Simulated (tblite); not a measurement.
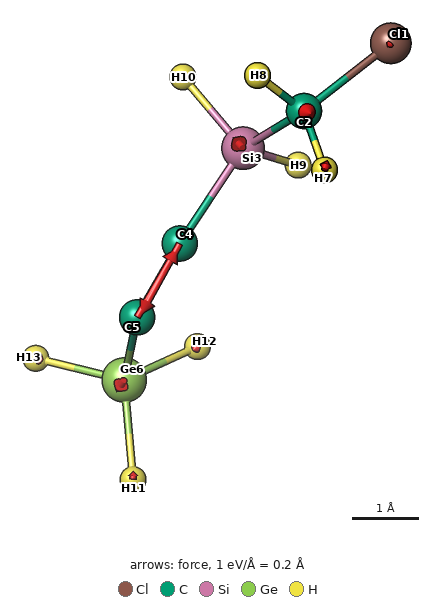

Starting geometry of C₃H₇ClGeSi (charge +1, multiplicity 2) with the computed forces as red arrows. The picture is a ball-and-stick view, seen from a free direction.

Level of theory: GFN2-xTB geometry optimisation, gas phase (tblite). 

> What follows when this structure is relaxed?

It isn't relaxed: the largest force vector, on C4, is 6.37 eV/Å. The final displacements have little in common with the starting forces (cosine between the two patterns 0.09). The largest move after the best rigid fit is that of H12, 1.49 Å. Largest moves by element: H 1.49 Å, C 1.34 Å, Cl 1.15 Å, Si 0.67 Å, Ge 0.34 Å. Near-neighbour distances that change, for instance: C2–Si3 1.874 → 2.049 Å, C4–C5 1.311 → 1.218 Å, Ge6–H13 1.563 → 1.485 Å, Ge6–H12 1.561 → 1.486 Å. Bond angles that change, for instance: C4–C5–Ge6 118.6° → 177.0°, C2–Si3–C4 107.3° → 95.6°, Si3–C4–C5 164.9° → 176.6°. Among other motions, groups turn about C2–Si3 by about 20°. Over 104 geometry steps the energy falls by 31.8 kcal/mol. The run took 0.78 s on 1 thread of Arm Neoverse V2, with other jobs on the host.
